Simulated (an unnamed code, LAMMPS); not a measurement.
# How settings change the result for glassy 58ZnO-42GeO2 (mol %) (104 atoms), part 2 of 3

One fixed geometry of glassy 58ZnO-42GeO2 (mol %) (104 atoms) is solved on a ladder of settings. A setting counts as converged where the r.m.s. difference of forces stays under 1 % of the r.m.s. force.

unnamed code; Kohn-Sham DFT, PBE, PAW (set soft_2), plane waves.

The cell: 25 Zn, 18 Ge and 61 O. The quench rate of 200 K/ps is many orders above laboratory rates. The starting topology of bonds comes from the classical model. Sampling is at Γ alone, for a cell whose shortest periodic width is 11 Å.

So far. Step 4 (Dispersion D4): Forces differ from the reference by 17 meV/Å r.m.s., 1.4 % of their size; the pressure by -2.3 GPa.

**5. Accuracy high**

The program's preset is set to high. The cutoff stays at 420 eV, so this doesn't test the plane-wave basis.

This step: Kohn-Sham DFT, PBE, PAW (set soft_2), plane waves (unnamed code).

Input file input.yaml:

```yaml
crystal:
  lattice:
    - [11.25025, 0.0, 0.0]
    - [0.0, 11.25025, 0.0]
    - [0.0, 0.0, 11.25025]
  atoms:
    [... the 104 atom lines of step 3 ...]
kpoints:
  mp_grid: { grid: [1, 1, 1] }
hamiltonian:
  xc: pbe
scf:
  occupations: { method: gaussian, width: 0.025 }
output:
  forces: true
  stress: true
  populations: true
  dos:
    method: { smearing: { sigma: 0.1 } }
    de: 0.1
    projected: { site_lists: { Ge: [Ge], O: [O], Zn: [Zn] } }
  eigenvalues: true
accuracy: high
```

Run with:

```sh
$ dft run input.yaml --threads 4 --pin off --max-ram 8192MiB --backend cpu --events-out ev --progress --plain --runs-dir out
```

Numbers of over 12 decimals in the logs are rounded to 6 here.

Log:

```text
[...]
Crystal: 104 atoms, lattice volume = 1423.923 Å³
Basis set: ecut = 420 eV, 27825 PW (Γ), exchange–correlation on 180×180×180 points (8 copies of the dense FFT grid, shifted against one another)
Bands: 563, of which v1, the nominal top of the filled ones, is band 459 counted from 1 (458 counted from 0)
Symmetry: 1 space group operations
[...]
k-points: 1
[...]
SCF iter   1: F=—  HF=-194884.513366 eV  |F-HF|=—  |Δ(HF+E_count)|=         —  Δρ=2.59e-3  dr2=1.41e-1  ethr=1.77e-3  ⟨swp⟩=6.0  Hψ=2108  notcnv=0  defer=58
[...]
SCF iter  12: F=—  HF=-194884.503359 eV  |F-HF|=—  |Δ(HF+E_count)|=   6.00e-9  Δρ=3.38e-7  dr2=2.06e-9  ethr=1.02e-12  ⟨swp⟩=2.0  Hψ=920  notcnv=0
SCF iter  13: F=-194884.503359 eV  HF=-194884.503359 eV  |F-HF|=5.82e-11  |Δ(HF+E_count)|=   2.10e-9  Δρ=2.23e-7  dr2=6.42e-10  ethr=1.00e-12  ⟨swp⟩=4.0  Hψ=1636  notcnv=0
SCF 1 converged in 13 iterations: F = -194884.503359 eV  dr2 = 6.42e-10
[...]
SCF converged after 13 iterations
Free energy (F): -194884.503359 eV
[...]
Internal energy: -194884.503359 eV  (E = F + TS)
E sigma→0 (E₀):  -194884.503359 eV
Fermi energy:    5.995955 eV
[...]
Σ components = -194884.503359   (vs F -194884.503359, Δ=0.00e0)
--- Forces (eV/Å), atoms counted from 1 ---
  atom   1  Zn    -0.27040906    -0.33902196    -1.18738867
  atom   2  Zn     0.16721583    -0.49488021    -0.31962903
  atom   3  Zn     0.37540690    -0.28090836    -0.84648127
  atom   4  Zn    -1.02175991     0.71314819     0.25805140
[...]
atom 104  O     -0.23273738     1.25975700     0.80355746
  max |Σ_I F_I| component: 3.22e-6 eV/Å
--- Stress (GPa, compression-positive) ---
        7.060608      -1.756142       0.172828
       -1.756142       6.813591      -1.376427
        0.172828      -1.376427       6.788001
  P = ⅓ Tr σ = 6.8874 GPa (68.874 kbar)
--- Band table (eV) ---
[...]
--- Löwdin populations: 104 sites ---
  site symbol       q [e]
     0     Zn     10.5165
     1     Zn     10.5008
     2     Zn     10.5315
[...]
103      O      7.2546
  spilling = 0.006955 (of n_electrons = 918.000000)
```

Wall time 44 s (4 threads of Arm Neoverse V2, shared host); peak memory 2.5 GiB.

Forces differ from the reference by 0.01 meV/Å r.m.s., 9.0e-4 % of their size, well within a tolerance of 1 %.

**6. Cutoff 500 eV**

A higher cutoff tests whether the basis of the reference is converged. It goes from 420 to 500 eV.

input.yaml: that of step 5 with these lines changed.

```diff
@@ -18,3 +18,3 @@
   dos:
-    method: { smearing: { sigma: 0.1 } }
+    method: { smearing: { sigma: 0.08 } }
     de: 0.1
@@ -22,2 +22,3 @@
   eigenvalues: true
-accuracy: high
+basis:
+  ecutwfc: "500 eV"
```

Log:

```text
[...]
Crystal: 104 atoms, lattice volume = 1423.923 Å³
Basis set: ecut = 500 eV, 36137 PW (Γ), exchange–correlation on 180×180×180 points (8 copies of the dense FFT grid, shifted against one another)
Bands: 563, of which v1, the nominal top of the filled ones, is band 459 counted from 1 (458 counted from 0)
Symmetry: 1 space group operations
[...]
k-points: 1
[...]
SCF iter   1: F=—  HF=-194884.978954 eV  |F-HF|=—  |Δ(HF+E_count)|=         —  Δρ=2.80e-3  dr2=1.45e-1  ethr=1.77e-3  ⟨swp⟩=6.0  Hψ=2114  notcnv=0  defer=57
[...]
SCF iter   9: F=—  HF=-194884.972347 eV  |F-HF|=—  |Δ(HF+E_count)|=   1.49e-6  Δρ=6.95e-6  dr2=5.99e-7  ethr=1.50e-10  ⟨swp⟩=2.0  Hψ=920  notcnv=0  defer=96
SCF iter  10: F=-194884.972347 eV  HF=-194884.972347 eV  |F-HF|=2.39e-8  |Δ(HF+E_count)|=   2.43e-8  Δρ=1.95e-6  dr2=5.35e-8  ethr=1.09e-11  ⟨swp⟩=10.0  Hψ=2895  notcnv=0
SCF 1 converged in 10 iterations: F = -194884.972347 eV  dr2 = 5.35e-8
[...]
SCF converged after 10 iterations
Free energy (F): -194884.972347 eV
[...]
Internal energy: -194884.972347 eV  (E = F + TS)
E sigma→0 (E₀):  -194884.972347 eV
Fermi energy:    5.995941 eV
[...]
Σ components = -194884.972347   (vs F -194884.972347, Δ=0.00e0)
--- Forces (eV/Å), atoms counted from 1 ---
  atom   1  Zn    -0.26992073    -0.34182267    -1.18606684
  atom   2  Zn     0.16699558    -0.49558787    -0.32197565
  atom   3  Zn     0.37778180    -0.27987093    -0.84509244
  atom   4  Zn    -1.01945599     0.71285011     0.25793800
[...]
atom 104  O     -0.23201359     1.26224191     0.80527441
  max |Σ_I F_I| component: 7.74e-5 eV/Å
--- Stress (GPa, compression-positive) ---
        7.042753      -1.756497       0.172530
       -1.756497       6.797873      -1.376119
        0.172530      -1.376119       6.775826
  P = ⅓ Tr σ = 6.8722 GPa (68.722 kbar)
--- Band table (eV) ---
[...]
--- Löwdin populations: 104 sites ---
  site symbol       q [e]
     0     Zn     10.5167
     1     Zn     10.5011
     2     Zn     10.5317
[...]
103      O      7.2537
  spilling = 0.006992 (of n_electrons = 918.000000)
```

It took 48 s on 4 threads; peak memory 2.9 GiB.

Forces differ from the reference by 1.5 meV/Å r.m.s., 0.13 % of their size, well within a tolerance of 1 %; the energy by -4.5 meV/atom.

**7. Functional revPBE**

This functional strengthens the gradient correction of exchange, which tends to weaken binding against PBE.

This step: Kohn-Sham DFT, revPBE, PAW (set soft_2), plane waves (unnamed code).

input.yaml, the sections that differ from step 6:

```yaml
hamiltonian:
  xc: revpbe
output:
  forces: true
  stress: true
  populations: intrinsic
  dos:
    method: { smearing: { sigma: 0.1 } }
    de: 0.1
    projected: { site_lists: { Ge: [Ge], O: [O], Zn: [Zn] } }
  eigenvalues: true
# crystal, kpoints, scf: as in step 6
# basis: removed
```

Log:

```text
[...]
Crystal: 104 atoms, lattice volume = 1423.923 Å³
Basis set: ecut = 420 eV, 27825 PW (Γ), exchange–correlation on 160×160×160 points (8 copies of the dense FFT grid, shifted against one another)
Bands: 563, of which v1, the nominal top of the filled ones, is band 459 counted from 1 (458 counted from 0)
Symmetry: 1 space group operations
[...]
k-points: 1
[...]
SCF iter   1: F=—  HF=-195131.990474 eV  |F-HF|=—  |Δ(HF+E_count)|=         —  Δρ=5.06e-3  dr2=3.64e-1  ethr=1.77e-3  ⟨swp⟩=6.0  Hψ=2108  notcnv=0  defer=57
[...]
SCF iter  10: F=—  HF=-195131.931685 eV  |F-HF|=—  |Δ(HF+E_count)|=   1.09e-6  Δρ=3.44e-6  dr2=1.72e-7  ethr=8.27e-11  ⟨swp⟩=2.0  Hψ=809  notcnv=0  defer=95
SCF iter  11: F=-195131.931686 eV  HF=-195131.931686 eV  |F-HF|=1.52e-8  |Δ(HF+E_count)|=   1.41e-7  Δρ=2.12e-6  dr2=5.85e-8  ethr=1.09e-11  ⟨swp⟩=12.0  Hψ=2722  notcnv=0
SCF 1 converged in 11 iterations: F = -195131.931686 eV  dr2 = 5.85e-8
[...]
SCF converged after 11 iterations
Free energy (F): -195131.931686 eV
[...]
Internal energy: -195131.931686 eV  (E = F + TS)
E sigma→0 (E₀):  -195131.931686 eV
Fermi energy:    6.183150 eV
[...]
Σ components = -195131.931686   (vs F -195131.931686, Δ=0.00e0)
--- Forces (eV/Å), atoms counted from 1 ---
  atom   1  Zn    -0.32732522    -0.31603707    -1.14579757
  atom   2  Zn     0.15876176    -0.53304538    -0.32931154
  atom   3  Zn     0.38681615    -0.23553040    -0.86623973
  atom   4  Zn    -1.01261849     0.74257245     0.27262445
[...]
atom 104  O     -0.26586454     1.30254175     0.80742492
  max |Σ_I F_I| component: 4.90e-5 eV/Å
--- Stress (GPa, compression-positive) ---
        9.798892      -1.756719       0.211832
       -1.756719       9.551235      -1.375742
        0.211832      -1.375742       9.574846
  P = ⅓ Tr σ = 9.6417 GPa (96.417 kbar)
--- Band table (eV) ---
[...]
--- intrinsic populations: 104 sites ---
  site symbol       q [e]
     0     Zn     10.5229
     1     Zn     10.5127
     2     Zn     10.5431
[...]
103      O      7.4049
  spilling = 0.000000 (of n_electrons = 918.000000)
```

Elapsed: 38 s, on 4 threads; peak memory 2.3 GiB.

Forces differ from the reference by 36 meV/Å r.m.s., 3.1 % of their size; the pressure by +2.8 GPa and the gap by +0.08 eV.

**8. Another try, on a changed input**

The input is spoilt on purpose; the run shows how that looks.

This step: Kohn-Sham DFT, PBE, PAW (set soft_2), plane waves (unnamed code).

input.yaml, the sections that differ from step 7:

```yaml
hamiltonian:
  xc: pbe
scf:
  occupations: { method: gaussian, width: 0.025 }
  max_iter: 100
output:
  forces: true
ENCUT: 400
# crystal, kpoints: as in step 7
```

Log:

```text
Error: YAML parse error: error: line 120 column 1: unknown field `ENCUT`, expected one of crystal, accuracy, basis, kpoints, hamiltonian, magnetization, projection, total_charge, correlation, batch, efield, external_charges, scf, relax, neb, [...]
   --> <input>:120:1
    |
118 | output:
119 |   forces: true
120 | ENCUT: 400
    | ^ unknown field `ENCUT`, expected one of crystal, accuracy, basis, kpoints, hamiltonian, magnetization, projection, total_charge, correlation, batch, efield, external_charges, scf, relax, neb, saddle, md, ramp, phonons, dielectric, real_time, elastic, magnetic_configurations, gw, evaluate, workflow, output, checkpoint, execution
```

Elapsed: 0.02 s, on 4 threads; peak memory 0.021 GiB.

The run ended with an error.

The program's message: “Error: YAML parse error: error: line 120 column 1: unknown field `ENCUT`, expected one of crystal, accuracy, basis, kpoints, hamiltonian, magnetization, projection, total_charge, correlation, batch, e …”

The fault in the input: a keyword of another program (ENCUT = 400). The fix is to take the foreign keyword out.

**9. Other settings**

Changed here: scf.occupations.method = "methfessel_paxton" and scf.occupations.width = 0.001.

input.yaml, the sections that differ from step 8:

```yaml
scf:
  occupations: { method: methfessel_paxton, width: 0.001 }
output:
  forces: true
  stress: true
  populations: true
  dos:
    method: { smearing: { sigma: 0.08 } }
    de: 0.1
    projected: { site_lists: { Ge: [Ge], O: [O], Zn: [Zn] } }
  eigenvalues: true
# crystal, kpoints, hamiltonian: as in step 8
```

Log:

```text
[...]
Crystal: 104 atoms, lattice volume = 1423.923 Å³
Basis set: ecut = 420 eV, 27825 PW (Γ), exchange–correlation on 160×160×160 points (8 copies of the dense FFT grid, shifted against one another)
Bands: 563, of which v1, the nominal top of the filled ones, is band 459 counted from 1 (458 counted from 0)
Symmetry: 1 space group operations
[...]
k-points: 1
[...]
SCF iter   1: F=—  HF=-194884.513020 eV  |F-HF|=—  |Δ(HF+E_count)|=         —  Δρ=2.59e-3  dr2=1.41e-1  ethr=1.77e-3  ⟨swp⟩=6.0  Hψ=2108  notcnv=0  defer=58
[...]
SCF iter   9: F=—  HF=-194884.503359 eV  |F-HF|=—  |Δ(HF+E_count)|=   9.26e-7  S|Δr|=    0.00e0  Δρ=4.46e-6  dr2=2.65e-7  ethr=1.19e-10  ⟨swp⟩=2.0  Hψ=908  notcnv=0  defer=96
SCF iter  10: F=-194884.503359 eV  HF=-194884.503359 eV  |F-HF|=2.19e-8  |Δ(HF+E_count)|=   8.42e-8  S|Δr|=    0.00e0  Δρ=1.97e-6  dr2=5.09e-8  ethr=1.09e-11  ⟨swp⟩=12.0  Hψ=2711  notcnv=0
SCF 1 converged in 10 iterations: F = -194884.503359 eV  dr2 = 5.09e-8
[...]
SCF converged after 10 iterations
Stability not checked: this state was not tested for a lower state beside it, because cold or Methfessel-Paxton smearing, or corrected tetrahedra, fill the levels in a way that the test cannot read (fill_not_monotonic; see scf.lower_state_search)
Free energy (F): -194884.503359 eV
[...]
Internal energy: -194884.503359 eV  (E = F + TS)
E sigma→0 (E₀):  -194884.503359 eV
Fermi energy:    5.995955 eV
Step filling:    the computed levels leave a gap of 0.9619 eV = 961.9 smearing widths at the electron count; against every level under it full and every level over it empty, smearing changes F+E_penalty+E_count by +0.00e0 meV and its σ→0 estimate by +0.00e0 meV
[...]
Σ components = -194884.503359   (vs F -194884.503359, Δ=0.00e0)
--- Forces (eV/Å), atoms counted from 1 ---
  atom   1  Zn    -0.27040557    -0.33903081    -1.18739487
  atom   2  Zn     0.16720638    -0.49488847    -0.31962539
  atom   3  Zn     0.37541738    -0.28093148    -0.84650558
  atom   4  Zn    -1.02174215     0.71312609     0.25803455
[...]
atom 104  O     -0.23273741     1.25975652     0.80355860
  max |Σ_I F_I| component: 4.79e-5 eV/Å
--- Stress (GPa, compression-positive) ---
        7.060603      -1.756139       0.172830
       -1.756139       6.813569      -1.376431
        0.172830      -1.376431       6.788002
  P = ⅓ Tr σ = 6.8874 GPa (68.874 kbar)
--- Band table (eV) ---
[...]
--- Löwdin populations: 104 sites ---
  site symbol       q [e]
     0     Zn     10.5165
     1     Zn     10.5008
     2     Zn     10.5315
[...]
103      O      7.2546
  spilling = 0.006955 (of n_electrons = 918.000000)
```

It took 35 s on 4 threads; peak memory 2.3 GiB; 2.2 min of CPU time.

Forces differ from the reference by 0 meV/Å r.m.s., 0 % of their size. The change had no effect here: energy, forces and cycles are those of the reference.

**10. Cost against change**

Differences are against the plane-wave reference (Kohn-Sham DFT, PBE, PAW (set soft_2), plane waves), whose r.m.s. force component is 1.16 eV/Å. Energies are set beside the reference only for runs with its functional, potentials and electron count. The program adds a Pulay correction for the finite basis to its stress, so pressure follows the cutoff otherwise than in a code without one. Times are for 4 threads of Arm Neoverse V2, shared host. The reference's time includes ELF and grids, which some other runs skip.

| run | Δ force, r.m.s. (meV/Å) | share of r.m.s. force (%) | Δ energy (meV/atom) | Δ pressure (GPa) | Δ gap (eV) | cycles | time | host memory (GiB) |
| --- | --- | --- | --- | --- | --- | --- | --- | --- |
| reference | - | - | - | - | - | 10 | 38 s | 2.3 |
| dispersion D4 | 16.7 | 1.44 | - | -2.31 | 0 | 10 | 37 s | 2.3 |
| accuracy high | 0.01 | 9.0e-4 | 0 | 0 | 0 | 13 | 44 s | 2.5 |
| cutoff 500 eV | 1.50 | 0.129 | -4.51 | -0.0152 | 0.0016 | 10 | 48 s | 2.9 |
| functional revPBE | 36.4 | 3.13 | - | 2.75 | 0.08 | 11 | 38 s | 2.3 |
| scf.occupations.method = "methfessel_paxton" and scf.occupations.width = 0.001 | 0 | 0 | 0 | 0 | 0 | 10 | 35 s | 2.3 |

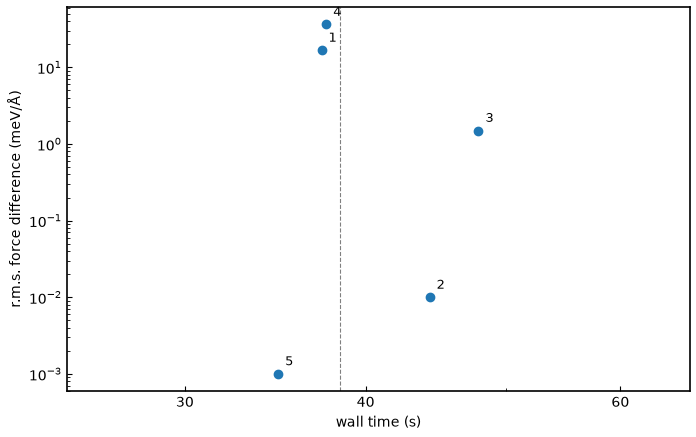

Force difference from the reference against wall time; the dashed line marks the reference's time. Points: 1 dispersion D4; 2 accuracy high; 3 cutoff 500 eV; 4 functional revPBE; 5 scf.occupations.method = "methfessel_paxton" and scf.occupations.width = 0.001.

**11. What the reference run shows**

The comparisons rest on this run, so its electronic structure is set out here.

Neighbours are counted within 2.48 Å (O-Zn), 2.17 Å (O-Ge).

Length of the force by element and coordination:

| element | coordination | atoms | mean length of the force (eV/Å) | spread | least | most |
| --- | --- | --- | --- | --- | --- | --- |
| Ge | all | 18 | 2.32 | 0.905 | 1.02 | 4.18 |
| O | all | 61 | 1.97 | 0.911 | 0.281 | 5.13 |
| O | 2 | 18 | 1.96 | 0.655 | 0.851 | 3.18 |
| O | 3 | 36 | 2.03 | 0.970 | 0.281 | 5.13 |
| O | 4 | 7 | 1.67 | 1.09 | 0.359 | 3.75 |
| Zn | all | 25 | 0.851 | 0.344 | 0.247 | 1.53 |

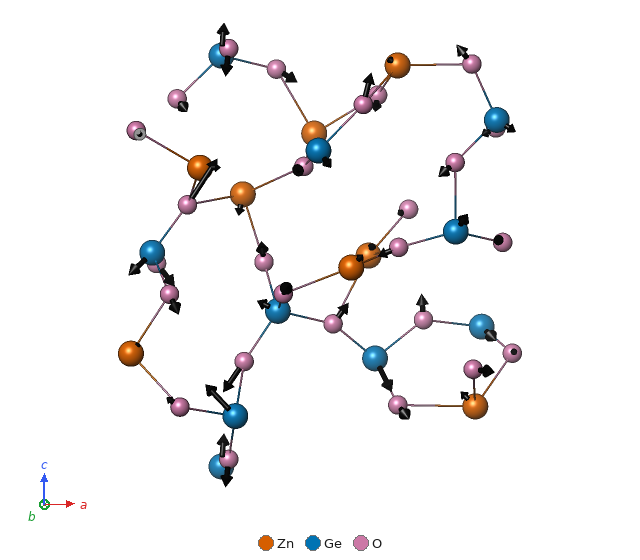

Forces as arrows; the longest in the cell is 5.13 eV/Å. Drawn is a slice 4 Å thick, seen along the normal of the ac plane.

Löwdin charges by element and coordination (they lack the spilled electrons, 0.061 e an atom on average):

| element | coordination | atoms | mean charge (e) | spread | least | most |
| --- | --- | --- | --- | --- | --- | --- |
| Ge | all | 18 | 1.56 | 0.0387 | 1.45 | 1.61 |
| O | all | 61 | -0.955 | 0.140 | -1.25 | -0.759 |
| O | 2 | 18 | -0.827 | 0.0795 | -0.991 | -0.759 |
| O | 3 | 36 | -0.976 | 0.101 | -1.25 | -0.793 |
| O | 4 | 7 | -1.17 | 0.102 | -1.25 | -0.996 |
| Zn | all | 25 | 1.47 | 0.0223 | 1.42 | 1.51 |

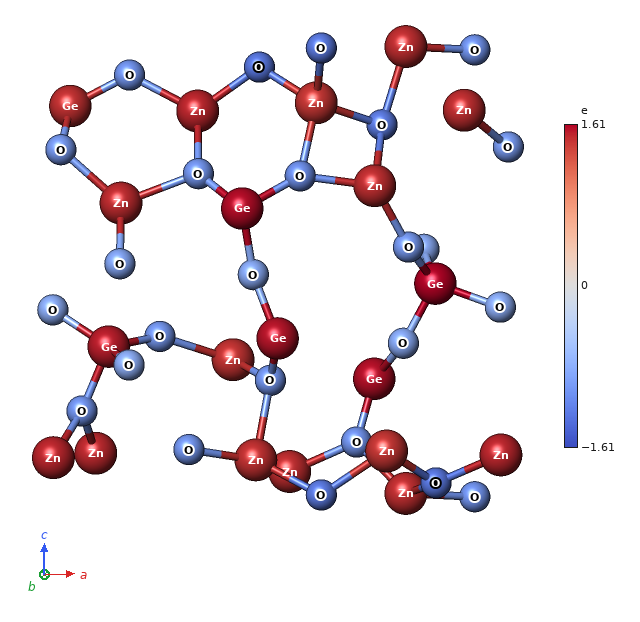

Atoms coloured by Löwdin charge. Drawn is a slice 4 Å thick, seen along the normal of the ac plane.

States in the cell by windows of 1 eV, zero at the Fermi level; the larger projections on atomic orbitals stand beside the total:

| from (eV) | to (eV) | total | O p | Zn d | Zn s |
| --- | --- | --- | --- | --- | --- |
| -14 | -11 | 0.0 | 0.0 | 0.0 | 0.0 |
| -11 | -10 | 8.3 | 4.8 | 0.2 | 0.1 |
| -10 | -9 | 9.0 | 5.2 | 0.3 | 0.2 |
| -9 | -8 | 12.7 | 7.4 | 1.2 | 0.3 |
| -8 | -7 | 29.5 | 15.1 | 9.3 | 1.3 |
| -7 | -6 | 119.6 | 37.7 | 73.7 | 2.4 |
| -6 | -5 | 135.2 | 24.7 | 104.4 | 2.3 |
| -5 | -4 | 69.9 | 30.9 | 31.2 | 2.0 |
| -4 | -3 | 67.8 | 49.8 | 11.4 | 1.3 |
| -3 | -2 | 80.6 | 67.6 | 8.6 | 0.7 |
| -2 | -1 | 69.8 | 60.4 | 6.8 | 0.4 |
| -1 | 0 | 13.5 | 12.2 | 0.9 | 0.1 |
| 0 | 1 | 2.0 | 0.1 | 0.0 | 0.9 |
| 1 | 2 | 0.0 | 0.0 | 0.0 | 0.0 |
| 2 | 3 | 12.7 | 2.9 | 0.1 | 4.2 |
| 3 | 4 | 18.0 | 3.6 | 0.1 | 5.8 |
| 4 | 5 | 20.5 | 3.7 | 0.1 | 6.0 |

The curve was stored every 0.10 eV, coarse against its broadening of 0.08 eV, so these counts are rough.

Between -26 and -14 eV lie 297 more states.

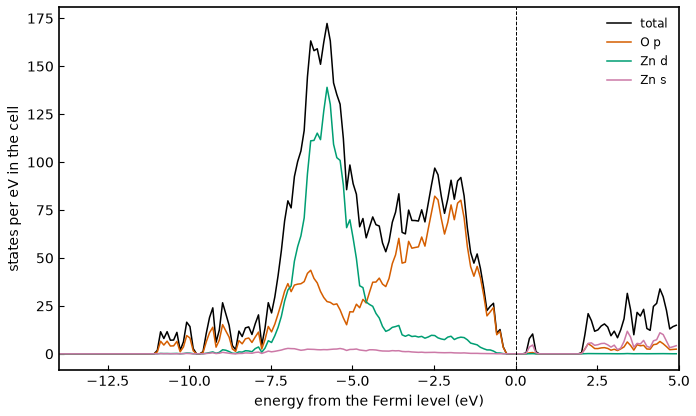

Total and projected density of states, with the broadening of the input.

The levels nearest the highest filled one (over half full), pooled over k-points and spins:

| level less the highest filled one (eV) | occupation |
| --- | --- |
| -0.487 | 2 |
| -0.422 | 2 |
| -0.295 | 2 |
| -0.239 | 2 |
| -0.179 | 2 |
| 0 | 2 |
| 0.962 | 0 |
| 2.66 | 0 |
| 2.74 | 0 |
| 2.86 | 0 |
| 3.03 | 0 |
| 3.17 | 0 |

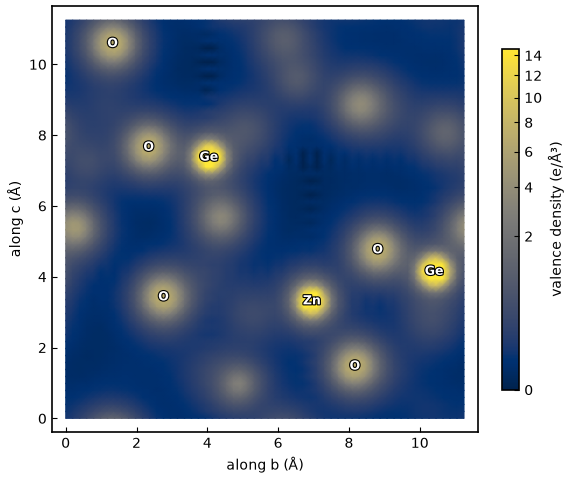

Valence density in the bc plane at fractional x = 0.396, with atoms of Zn and Ge and O within 0.2 Å of it. It is the smooth field of the valence electrons, not physical close to the nuclei. The colour scale is stretched toward low values.

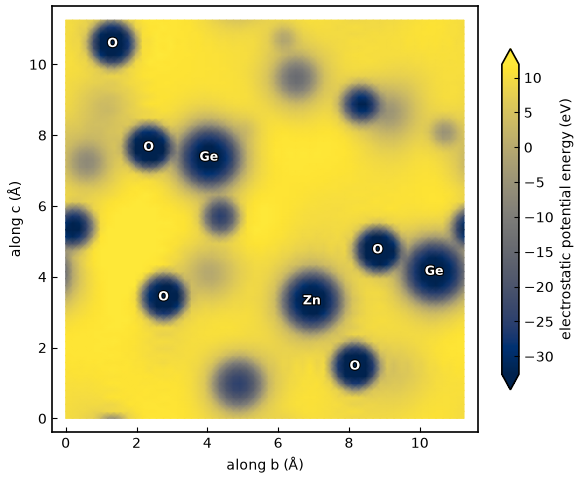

Electrostatic potential energy in the bc plane at fractional x = 0.396, with atoms of Zn and Ge and O within 0.2 Å of it. With pseudopotentials it is smooth inside the atoms' cores, unlike the true potential.

Mean Löwdin charges: Ge +1.56, O -0.95, Zn +1.47 e (they miss 0.70 % of the electrons, so they add up to more than the cell's charge). The largest share in the top eV of filled states is O p (89 % of the projected weight), and in the lowest eV of empty states Zn s (45 % of the projected weight).

[end of part 2 of 3]

[Logs are printed without paths, hosts, clocks, repeated set-up lines and the standing remarks that a program may print on its own settings, such as how far it seeks lower states.]

[Hosts, paths, dates, database ids (printed as entryN), source tags and the programs' standing remarks are cut or masked in the printed files.]
